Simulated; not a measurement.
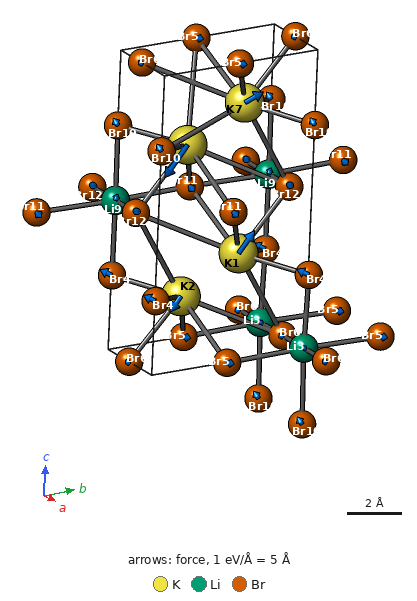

Starting geometry of solid K2LiBr3 (built on the Li2GaCu3-166 type type) with the computed forces as blue arrows. A ball-and-stick model of the cell of the calculation, reduced to other axes, seen slightly off an axis. Lengths and directions refer to the drawn axes.

Case: shaken.

The calculation used an electronic-structure code, DFT, PBEsol, plane waves, PAW. Set-up: plane-wave cutoff 420 eV; k-point mesh 4 × 2 × 4; occupations fermi dirac; smearing width 0.05 eV; no spin polarisation; cell and atoms relaxed; force threshold 0.01 eV/Å; at most 120 steps.

**What follows when this structure is relaxed?**

It isn't relaxed: the largest force vector, on a K atom, is 0.31 eV/Å. The final displacements follow the starting forces only in part (cosine between the two patterns 0.36). After 21 accepted moves (24 points after the start) the energy has fallen by 160 meV per atom. Largest force component: 0.28 eV/Å at the start, 0.00092 eV/Å at the end. The pressure goes from −0.68 to 0.00 GPa. The line search rejected the trial step at point 15 of the run, counted from 0. At 2 points the geometry stayed and the basis and grid were re-selected for the new cell (energy shift of 4.9 meV per atom at most each time). A Br atom moves most relative to the cell: 1.03 Å along [0 −2 1]. Largest moves by element: Br 1.03 Å, K 0.99 Å, Li 0.38 Å. Cell: a 5.696 → 4.472 Å (−21.5 %), b 5.852 → 6.951 Å (+18.8 %), c 11.772 → 13.908 Å (+18.1 %), α 80.5° → 67.4°, β 81.8° → 90.0°, γ 81.6° → 90.0°. Volume +5.0 %. Some distances before and after: Br–Li 2.878 → 4.454 Å, Br–K 4.136 → 5.702 Å, Br–Li 2.919 → 4.453 Å, Br–K 4.175 → 5.705 Å. Near contacts open: Br–Li (2.88 → 4.45 Å), Br–Li (2.92 → 4.45 Å), Br–Li (2.93 → 4.45 Å), Br–Li (2.99 → 4.45 Å). Bond angles that change, for instance: Br–Li–Br 179.2° → 117.2°, Li–Br–Li 179.2° → 117.2°, Br–Li–Br 178.5° → 117.2°. The space group (tolerance 0.01 Å) goes from P1 (No. 1) to Amm2 (No. 38). The run took 2.4 min on 1 × NVIDIA H100 80GB HBM3 with 2 threads of AMD EPYC 7R13 Processor (Zen 3), with other jobs on the host, peak memory 1.3 GiB.
